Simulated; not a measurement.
# Geometry relaxation, with input and output: Pd18C (part 2 of 2)

Continued. System: Pd18C (slab, 19 atoms in the cell). Method: DFT PBEsol, scalar-relativistic, plane waves, PAW, PAW set soft_1, no spin polarisation; cutoff 420 eV, 1×3×1 k-mesh, Fermi–Dirac smearing of 0.05 eV. The input holds or restrains some coordinates. It belongs to a series of runs on one base structure; here: start relaxed.

Geometry of the input (Å; fractional positions):
```
11.6700  0.0000  0.0000
0.0000  5.5013  0.0000
0.0000  0.0000  15.7506
Pd 0.0000  0.0000  0.0635
Pd 0.3333  0.0000  0.0635
Pd 0.6667  0.0000  0.0635
Pd 0.0000  0.5000  0.0635
Pd 0.3333  0.5000  0.0635
Pd 0.6667  0.5000  0.0635
Pd 0.1667  0.2500  0.1508
Pd 0.5000  0.2500  0.1508
Pd 0.8333  0.2500  0.1508
Pd 0.1667  0.7500  0.1508
Pd 0.5000  0.7500  0.1508
Pd 0.8333  0.7500  0.1508
Pd 0.0000  0.0000  0.2381
Pd 0.3333  0.0000  0.2381
Pd 0.6667  0.0000  0.2381
Pd 0.0000  0.5000  0.2381
Pd 0.3333  0.5000  0.2381
Pd 0.6667  0.5000  0.2381
C  0.5558  0.6580  0.3365
```

**Output, continued**
```
--- Forces (eV/Å), atoms counted from 1 ---
  atom   1  Pd     0.07877928     0.15026127     0.06928316
  atom   2  Pd    -0.22639974     0.11474006    -0.10754639
  atom   3  Pd     0.16211387     0.10288323    -0.01140975
  atom   4  Pd     0.07573136    -0.15000581     0.06848184
  atom   5  Pd    -0.22461674    -0.11256594    -0.10495945
  atom   6  Pd     0.16239891    -0.10470349     0.03872798
  atom   7  Pd    -0.00533959    -0.00788833    -0.01274025
  atom   8  Pd     0.00353198     0.01183984    -0.01775732
  atom   9  Pd     0.00180188     0.00059033     0.01518508
  atom  10  Pd     0.00089155    -0.00223079    -0.00410358
  atom  11  Pd    -0.05073729    -0.01591945     0.01141073
  atom  12  Pd    -0.02431583    -0.01493734    -0.00200141
  atom  13  Pd    -0.00535170     0.00207218     0.00944675
  atom  14  Pd    -0.02355081     0.00008042     0.00071453
  atom  15  Pd     0.02059240     0.01843038     0.03798145
  atom  16  Pd    -0.00878713     0.00118774     0.00914392
  atom  17  Pd     0.00494126     0.00908947     0.00866653
  atom  18  Pd     0.04037192    -0.03150491    -0.02979659
  atom  19  C      0.01795971     0.02867021     0.02134990
  max |Σ_I F_I| component: 8.91e-5 eV/Å
--- Band table (eV) ---
  k-point 0: bands = ["-82.9526", "-82.5156", "-82.4954", "-82.1783", "-82.1690", "-82.1576", "-82.1554", "-82.1438", "-81.8929", "-81.8752", "-81.8402", "-81.8221", "-81.7913", "-81.7910", "-81.7730", "-81.7728", "-81.7568", "-81.7374", "-49.0831", "-48.8054", "-48.6613", "-48.5561", "-48.5477", "-48.1532", "-48.0785", "-48.0774", "-48.0612", "-48.0395", "-48.0392", "-48.0349", "-48.0239", "-47.9985", "-47.9899", "-47.9757", "-47.9048", "-47.8802", "-47.8732", "-47.8319", "-47.8301", "-47.8269",
      "-47.8205", "-47.8076", "-47.7874", "-47.7734", "-47.7309", "-47.7147", "-47.7037", "-47.6619", "-47.6546", "-47.6335", "-47.6100", "-47.6051", "-47.5852", "-47.5781", "-47.5754", "-47.5588", "-47.5461", "-47.5428", "-47.5378", "-47.5309", "-47.5187", "-47.5106", "-47.4858", "-47.4824", "-47.4739", "-47.4714", "-47.4355", "-47.4183", "-47.4174", "-47.4014", "-47.3582", "-47.3371", "-9.8022", "-4.1700", "-3.9608", "-3.8045", "-3.6244", "-3.3781", "-3.2390", "-2.9907",
      "-2.9287", "-2.9175", "-2.7736", "-2.7404", "-2.6833", "-2.6337", "-2.5133", "-2.4754", "-2.4290", "-2.2885", "-2.1155", "-2.0855", "-2.0577", "-1.9477", "-1.8952", "-1.8448", "-1.7891", "-1.6854", "-1.6804", "-1.6584", "-1.5849", "-1.3309", "-1.2015", "-1.1432", "-1.1112", "-1.0291", "-0.9671", "-0.9574", "-0.9125", "-0.9008", "-0.8490", "-0.7816", "-0.7613", "-0.6821", "-0.6309", "-0.5863", "-0.5373", "-0.5238", "-0.5133", "-0.4923",
      "-0.4360", "-0.4015", "-0.2885", "-0.2283", "-0.1740", "0.0559", "0.1854", "0.2208", "0.2381", "0.2496", "0.2872", "0.3469", "0.3819", "0.4026", "0.5009", "0.5081", "0.5309", "0.5716", "0.5975", "0.6572", "0.7428", "0.7510", "0.8845", "0.9148", "0.9634", "0.9872", "1.0861", "1.1231", "1.1921", "1.2178", "1.2576", "1.2896", "1.4142", "1.4319", "1.4474", "1.4878", "1.5175", "1.5624", "1.6534", "1.6777",
      "1.7019", "1.7094", "1.7270", "1.7500", "1.7930", "1.8139", "1.9320", "1.9967", "2.5189", "2.6536", "2.9855", "3.2880", "3.5308", "3.8405", "4.3867", "4.4151", "4.5634", "4.6586", "4.7556", "4.8974", "5.1256", "5.5267", "5.7218", "5.8258", "6.4544", "6.5294", "6.6550", "6.8843", "7.2466", "7.5682", "7.5786", "7.7195", "7.7512", "7.8005", "7.9747", "8.2445", "8.3471"]
  k-point 1: bands = ["-82.9525", "-82.5108", "-82.5002", "-82.1738", "-82.1659", "-82.1621", "-82.1555", "-82.1470", "-81.8886", "-81.8796", "-81.8357", "-81.8266", "-81.7867", "-81.7865", "-81.7775", "-81.7774", "-81.7529", "-81.7413", "-49.0816", "-48.7674", "-48.6938", "-48.5543", "-48.5349", "-48.1300", "-48.0830", "-48.0606", "-48.0431", "-48.0268", "-48.0240", "-48.0133", "-48.0047", "-47.9963", "-47.9922", "-47.9758", "-47.9205", "-47.8903", "-47.8854", "-47.8649", "-47.8626", "-47.8257",
      "-47.7998", "-47.7876", "-47.7733", "-47.7440", "-47.7006", "-47.6854", "-47.6843", "-47.6760", "-47.6566", "-47.6502", "-47.6435", "-47.6130", "-47.6025", "-47.5920", "-47.5879", "-47.5859", "-47.5737", "-47.5697", "-47.5383", "-47.5332", "-47.5226", "-47.5157", "-47.4865", "-47.4826", "-47.4738", "-47.4716", "-47.4316", "-47.4233", "-47.4135", "-47.4054", "-47.3548", "-47.3412", "-9.7395", "-3.9834", "-3.7728", "-3.5012", "-3.3864", "-2.9093", "-2.8308", "-2.7292",
      "-2.6135", "-2.5070", "-2.4762", "-2.4425", "-2.3399", "-2.2823", "-2.1800", "-2.1613", "-2.0601", "-1.9967", "-1.9098", "-1.8860", "-1.8340", "-1.7733", "-1.7491", "-1.7316", "-1.7004", "-1.5846", "-1.5717", "-1.5245", "-1.4891", "-1.4673", "-1.3726", "-1.3472", "-1.3259", "-1.3033", "-1.2534", "-1.1567", "-1.0241", "-0.9856", "-0.9344", "-0.9014", "-0.8066", "-0.7099", "-0.6903", "-0.6086", "-0.5812", "-0.4917", "-0.4686", "-0.4401",
      "-0.4244", "-0.3652", "-0.3435", "-0.3055", "-0.2076", "-0.1602", "-0.0729", "-0.0482", "-0.0056", "0.0399", "0.1022", "0.1325", "0.1409", "0.1988", "0.2091", "0.2482", "0.3112", "0.4358", "0.4833", "0.5154", "0.5400", "0.5921", "0.6039", "0.6106", "0.6847", "0.7598", "0.7817", "0.8625", "0.9386", "0.9734", "0.9907", "1.0539", "1.0813", "1.1529", "1.1968", "1.2138", "1.3430", "1.3672", "1.3794", "1.4418",
      "1.4496", "1.4955", "1.5045", "1.5511", "1.5686", "1.6241", "1.6544", "1.8101", "1.8717", "2.3624", "2.8293", "2.9203", "3.4678", "3.6847", "3.7604", "4.1419", "4.5579", "5.0132", "5.2189", "5.3443", "5.6011", "5.7269", "5.9000", "6.3213", "6.5402", "6.9065", "7.0910", "7.1893", "7.4549", "7.7474", "7.8494", "8.0239", "8.1752", "8.1916", "8.2898", "8.3544", "8.5529"]
--- Relaxed structure (10 steps of the walk, 10 accepted, 0 SCFs on fresh bases) ---
  F+E_penalty+E_count = -124550.24538683 eV   max|allowed force component| = 5.074e-2 eV/Å
  atoms:
    - { symbol: Pd, position: [0.0, 0.0, 0.0634895] }
    - { symbol: Pd, position: [0.3333333, 0.0, 0.0634895] }
    - { symbol: Pd, position: [0.6666667, 0.0, 0.0634895] }
    - { symbol: Pd, position: [0.0, 0.49999999999999994, 0.0634895] }
    - { symbol: Pd, position: [0.3333333, 0.49999999999999994, 0.0634895] }
    - { symbol: Pd, position: [0.6666667, 0.49999999999999994, 0.0634895] }
    - { symbol: Pd, position: [0.16792793395392236, 0.25004665751486643, 0.14851907457882063] }
    - { symbol: Pd, position: [0.5012218934721986, 0.24968329472409223, 0.14240679281343807] }
    - { symbol: Pd, position: [0.8274528358889208, 0.24968216453449843, 0.14711550155312972] }
    - { symbol: Pd, position: [0.16600028787304857, 0.7500624303950505, 0.1458912606209936] }
    - { symbol: Pd, position: [0.4988254847246687, 0.7497174378312659, 0.14405680589191436] }
    - { symbol: Pd, position: [0.8316963358525126, 0.7498454548530321, 0.14472405963332996] }
    - { symbol: Pd, position: [-0.002983976630789991, 0.001073314540481472, 0.22681537188749745] }
    - { symbol: Pd, position: [0.3351026183970622, -0.0008072028683583338, 0.22899735298382484] }
    - { symbol: Pd, position: [0.6634916923072699, -0.0008389359735261294, 0.2371768061708304] }
    - { symbol: Pd, position: [-0.00300177279963053, 0.49832558646917485, 0.22679935804963197] }
    - { symbol: Pd, position: [0.33489724946131844, 0.500349957264818, 0.22903111606390256] }
    - { symbol: Pd, position: [0.6639313513442094, 0.4957380640355669, 0.23820622825388027] }
    - { symbol: C, position: [0.5578148140786136, 0.7465834681664859, 0.2555558695074512] }
```

**Trajectory as extended XYZ (Å, eV, eV/Å), 5 of the 10 frames kept, from step=1 to step=10**
```
19
Lattice="11.6700 0.0000 0.0000 0.0000 5.5013 0.0000 0.0000 0.0000 15.7506" Properties=species:S:1:pos:R:3:forces:R:3 step=1 energy=-124546.29005
Pd    0.0000    0.0000    1.0000    0.0806  -0.0281   0.7827
Pd    3.8900    0.0000    1.0000   -0.0101  -0.0139   0.7828
Pd    7.7800    0.0000    1.0000    0.0019   0.0568   0.7635
Pd    0.0000    2.7506    1.0000    0.0042  -0.0010   0.7236
Pd    3.8900    2.7506    1.0000   -0.0060   0.0112   0.7655
Pd    7.7800    2.7506    1.0000    0.0106  -0.0580   0.8248
Pd    1.9450    1.3753    2.3753    0.1131   0.0254   0.0520
Pd    5.8350    1.3753    2.3753   -0.0394  -0.0437  -0.0158
Pd    9.7250    1.3753    2.3753   -0.0479  -0.0483  -0.0169
Pd    1.9450    4.1260    2.3753   -0.0670   0.0028  -0.0655
Pd    5.8350    4.1260    2.3753   -0.0527   0.0384   0.0395
Pd    9.7250    4.1260    2.3753    0.0855   0.0172   0.0093
Pd    0.0000    0.0000    3.7506   -0.0120   0.0092  -0.8257
Pd    3.8900    0.0000    3.7506    0.0572  -0.0482  -0.6412
Pd    7.7800    0.0000    3.7506   -0.5584  -0.5911   0.1194
Pd    0.0000    2.7506    3.7506    0.0098  -0.0001  -0.7495
Pd    3.8900    2.7506    3.7506    0.4366   0.1009  -0.3800
Pd    7.7800    2.7506    3.7506   -1.9297   1.0945   1.8369
C     6.4866    3.6199    5.3006    1.9239  -0.5240  -4.0063
19
Lattice="11.6700 0.0000 0.0000 0.0000 5.5013 0.0000 0.0000 0.0000 15.7506" Properties=species:S:1:pos:R:3:forces:R:3 step=3 energy=-124548.17205
Pd    0.0000    0.0000    1.0000    0.0911   0.0244   0.5612
Pd    3.8900    0.0000    1.0000   -0.0789  -0.0009   0.5403
Pd    7.7800    0.0000    1.0000   -0.0016   0.0717   0.7465
Pd    0.0000    2.7506    1.0000   -0.0188  -0.0529   0.5405
Pd    3.8900    2.7506    1.0000   -0.0105   0.0196   0.6102
Pd    7.7800    2.7506    1.0000    0.0267  -0.0588   0.9212
Pd    1.9587    1.3793    2.3742    0.1005   0.0289  -0.0176
Pd    5.8356    1.3714    2.3649    0.0481  -0.0316  -0.1374
Pd    9.7017    1.3721    2.3773   -0.2186  -0.0442   0.0144
Pd    1.9443    4.1255    2.3614    0.0156  -0.0012  -0.1270
Pd    5.8281    4.1298    2.3654   -0.0947   0.0579  -0.1850
Pd    9.7172    4.1237    2.3762   -0.1128  -0.0303  -0.0010
Pd   -0.0020    0.0016    3.6745   -0.0261   0.0108  -0.5099
Pd    3.8941   -0.0022    3.6916   -0.0007  -0.0030  -0.4247
Pd    7.7195   -0.0465    3.7693   -0.5043  -0.3109   0.2324
Pd   -0.0003    2.7498    3.6824   -0.0174  -0.0100  -0.4546
Pd    3.9263    2.7588    3.7133    0.1289   0.0345  -0.3116
Pd    7.6757    2.7875    3.8266    0.5202  -1.0022  -0.6918
C     6.6336    3.6282    4.9420    0.1530   1.2980  -1.3068
19
Lattice="11.6700 0.0000 0.0000 0.0000 5.5013 0.0000 0.0000 0.0000 15.7506" Properties=species:S:1:pos:R:3:forces:R:3 step=5 energy=-124549.36554
Pd    0.0000    0.0000    1.0000    0.0433   0.0700   0.3200
Pd    3.8900    0.0000    1.0000   -0.0677   0.0145   0.2350
Pd    7.7800    0.0000    1.0000    0.0034   0.0514   0.6689
Pd    0.0000    2.7506    1.0000   -0.0108  -0.0994   0.3660
Pd    3.8900    2.7506    1.0000   -0.0189   0.0135   0.3404
Pd    7.7800    2.7506    1.0000    0.0636  -0.0905   0.5573
Pd    1.9706    1.3828    2.3623    0.0488   0.0015  -0.0397
Pd    5.8392    1.3604    2.3304   -0.0023  -0.0236  -0.1801
Pd    9.6734    1.3552    2.3699   -0.1187  -0.0384  -0.0395
Pd    1.9476    4.1251    2.3336    0.0196  -0.0048  -0.1120
Pd    5.8255    4.1203    2.3389    0.0377  -0.1507   0.1823
Pd    9.7023    4.1164    2.3629    0.0349  -0.0110  -0.1533
Pd   -0.0077    0.0012    3.6104   -0.0269  -0.0068  -0.1942
Pd    3.8957   -0.0032    3.6383    0.0038  -0.0061  -0.1414
Pd    7.6496   -0.1214    3.7955   -0.3571  -0.5007   0.3580
Pd   -0.0071    2.7463    3.6210   -0.0509  -0.0271  -0.2460
Pd    3.9373    2.7608    3.6670   -0.0555  -0.0154  -0.1915
Pd    7.7157    2.6800    3.7604    0.2581  -0.5558  -0.2333
C     6.7019    3.8683    4.6391    0.1953   1.3789  -1.4976
19
Lattice="11.6700 0.0000 0.0000 0.0000 5.5013 0.0000 0.0000 0.0000 15.7506" Properties=species:S:1:pos:R:3:forces:R:3 step=8 energy=-124550.20712
Pd    0.0000    0.0000    1.0000    0.0780   0.1333   0.0903
Pd    3.8900    0.0000    1.0000   -0.1397   0.0586  -0.0726
Pd    7.7800    0.0000    1.0000    0.0992   0.0578   0.1737
Pd    0.0000    2.7506    1.0000    0.0637  -0.1570   0.0983
Pd    3.8900    2.7506    1.0000   -0.1334  -0.0807  -0.0277
Pd    7.7800    2.7506    1.0000    0.1339  -0.1135   0.1124
Pd    1.9683    1.3759    2.3381   -0.0401  -0.0082  -0.0183
Pd    5.8432    1.3597    2.2590    0.0247  -0.0069  -0.0726
Pd    9.6573    1.3579    2.3314    0.0077   0.0016  -0.0284
Pd    1.9469    4.1230    2.2997   -0.0378  -0.0060  -0.0241
Pd    5.8223    4.1111    2.3115    0.1588   0.0084   0.4025
Pd    9.7100    4.1169    2.2973   -0.0518  -0.0238  -0.0451
Pd   -0.0204   -0.0033    3.5726   -0.0091   0.0217   0.0043
Pd    3.8995   -0.0055    3.6080   -0.0141  -0.0205   0.0252
Pd    7.7224   -0.0643    3.7566    0.1811   0.1883  -0.0731
Pd   -0.0234    2.7372    3.5720   -0.0199  -0.0333   0.0005
Pd    3.9141    2.7456    3.6198   -0.0392   0.0154  -0.0004
Pd    7.7439    2.6684    3.7385   -0.0391   0.1144   0.0936
C     6.5359    4.0509    4.1325   -0.2240  -0.1488  -0.6384
19
Lattice="11.6700 0.0000 0.0000 0.0000 5.5013 0.0000 0.0000 0.0000 15.7506" Properties=species:S:1:pos:R:3:forces:R:3 step=10 energy=-124550.24539
Pd    0.0000    0.0000    1.0000    0.0788   0.1503   0.0693
Pd    3.8900    0.0000    1.0000   -0.2264   0.1147  -0.1075
Pd    7.7800    0.0000    1.0000    0.1621   0.1029  -0.0114
Pd    0.0000    2.7506    1.0000    0.0757  -0.1500   0.0685
Pd    3.8900    2.7506    1.0000   -0.2246  -0.1126  -0.1050
Pd    7.7800    2.7506    1.0000    0.1624  -0.1047   0.0387
Pd    1.9597    1.3756    2.3393   -0.0053  -0.0079  -0.0127
Pd    5.8493    1.3736    2.2430    0.0035   0.0118  -0.0178
Pd    9.6564    1.3736    2.3172    0.0018   0.0006   0.0152
Pd    1.9372    4.1263    2.2979    0.0009  -0.0022  -0.0041
Pd    5.8213    4.1244    2.2690   -0.0507  -0.0159   0.0114
Pd    9.7059    4.1251    2.2795   -0.0243  -0.0149  -0.0020
Pd   -0.0348    0.0059    3.5725   -0.0054   0.0021   0.0094
Pd    3.9106   -0.0044    3.6069   -0.0236   0.0001   0.0007
Pd    7.7429   -0.0046    3.7357    0.0206   0.0184   0.0380
Pd   -0.0350    2.7414    3.5722   -0.0088   0.0012   0.0091
Pd    3.9083    2.7526    3.6074    0.0049   0.0091   0.0087
Pd    7.7481    2.7272    3.7519    0.0404  -0.0315  -0.0298
C     6.5097    4.1072    4.0252    0.0180   0.0287   0.0214
```

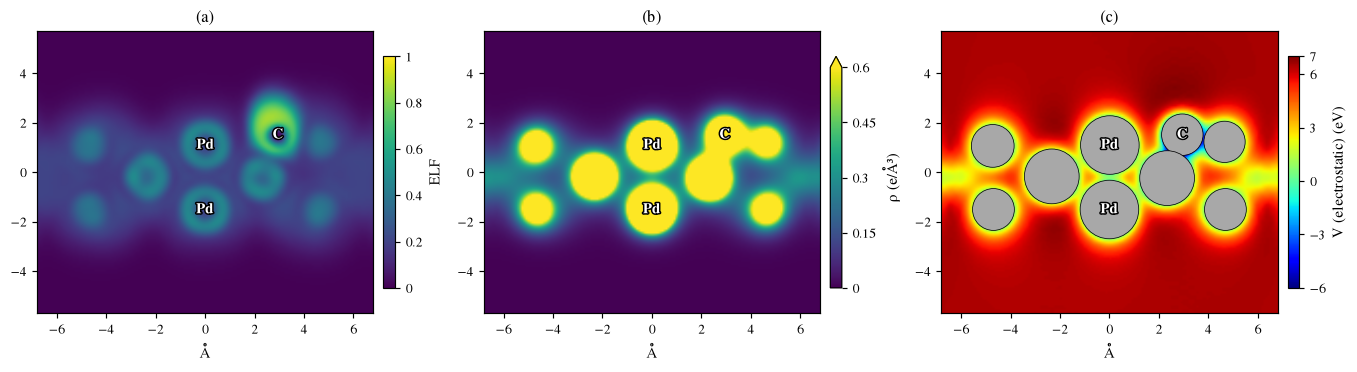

Fig. 1: (a) electron localisation function; (b) valence pseudo-density; (c) electrostatic potential energy of an electron on the (11̄0) plane of the calculation cell, a cut from vacuum to vacuum. Grey discs, where drawn, cover atomic cores. The density dies away to nearly zero in the vacuum. In a PAW calculation such maps are meaningful between the atoms, not at the nuclei.

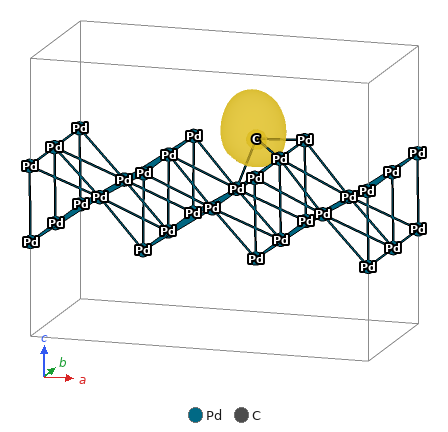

Fig. 2: Isosurface of the electron localisation function at 0.4 (yellow), seen slightly off an axis. Core shells and regions of very low density are left out. Sticks mark near contacts. Profiles from the grid: Pd–C (1.87 Å): the ELF is about 0.40 at the midpoint. Pd–Pd (2.57 Å): the ELF is about 0.20 at the midpoint (no shared electron pair).

**Summary**

| quantity | value |
| --- | --- |
| outcome | converged under the restraints of the input |
| electrons treated | 328 |
| free energy | −124550.2454 eV |
| Fermi energy | 1.667 eV |
| final volume | 1011.19 Å³ |
| largest force (length of the vector) at the end, held atoms and coordinates included | 0.276 eV/Å |
| wall time | 89 s (CPU time 5.7 min) |
| peak memory | 2.2 GiB |

**Notes**

The program warns: the PAW datasets were made with another functional; the exchange-correlation potential is rough where the density is thin. The input asks for low accuracy. The k-point mesh may be coarse for a cell of this size, so the results may not be converged.

Hardware used: 4 threads of Intel Xeon Platinum 8259CL (Skylake/Cascade Lake). The host was shared with other jobs. The program was a development build.
